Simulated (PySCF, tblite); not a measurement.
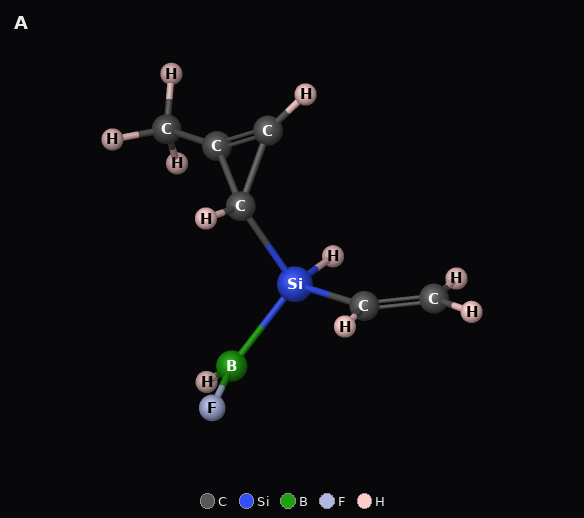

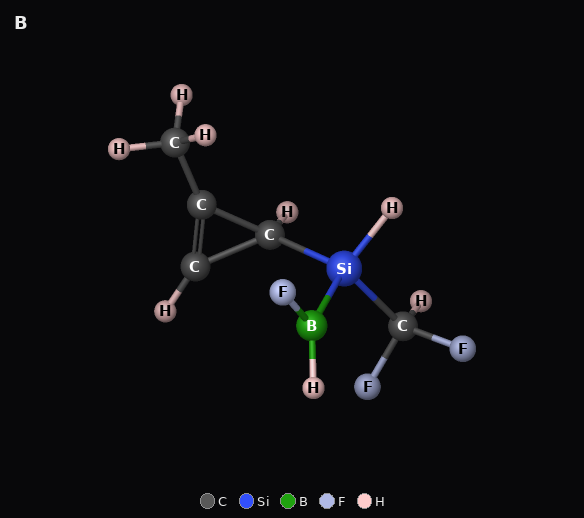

Two related species, optimised with GFN2-xTB; properties computed with PySCF 2.14.0. Both: charge 0, singlet.

> What are A and B?

A is C6H10BFSi (C=C[Si@@H](BF)[C@H]1C=C1C), B is C5H8BF3Si (CC1=C[C@@H]1[Si@@H](BF)C(F)F).

Compare them. With PBE0/pcSseg-1: dipole moment (D), HOMO–LUMO gap (eV), HOMO energy (Kohn–Sham orbital) (eV), shielding of Si (ppm), Hirshfeld charge of Si (e), IAO charge of Si (e). With GFN2-xTB: mean Si–B length (Å), mean Si–C length (Å), mean Si–H length (Å).

```tsv
quantity	A	B
dipole moment (D)	1.81	3.32
HOMO–LUMO gap (eV)	4.91	4.98
HOMO energy (Kohn–Sham orbital) (eV)	−6.44	−6.87
shielding of Si (ppm)	381.7	404.2
Hirshfeld charge of Si (e)	0.26	0.26
IAO charge of Si (e)	0.69	0.67
mean Si–B length (Å)	1.976	1.975
mean Si–C length (Å)	1.900	1.923
mean Si–H length (Å)	1.479	1.479
```

Each is one conformer, and GFN2-xTB frequency runs at these geometries show minima.

The geometry is semi-empirical. Around B, Si such bond lengths and angles can be off by a tenth of an ångström or more and by several degrees, and values that hang on the shape move with them.

Wall times with 18 to 19 atoms in the input: PBE0/pcSseg-1 NMR shielding in PySCF (2 runs), 2.5 to 3.8 min each. They ran on one thread of Intel Xeon at 2.5 GHz. The times give a sense of scale. The hosts were shared with other jobs.
